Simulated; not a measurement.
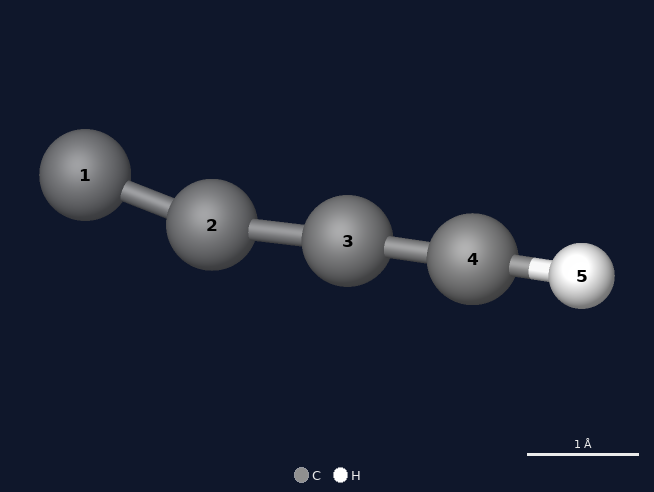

Orthographic view with a scale bar. Charge 0, doublet. The geometry was computed by an optimisation with PBE-D4/def2-SVP. No frequency run is at hand to confirm it as a minimum.

Reconstruct the coordinates (Å) as seen: x to the right, y up, z towards the viewer, origin at the mean of the atomic positions.

```xyz
5
C4H
C   -2.31   0.55  -0.87
C   -1.16   0.09  -0.52
C    0.07  -0.05   0.01
C    1.21  -0.22   0.49
H    2.20  -0.37   0.90
```

Run time: the calculation behind this (5 atoms in its input) took 15 s (wall time) on 2 threads of Arm Neoverse V2. The host was shared, and the program was a development build.
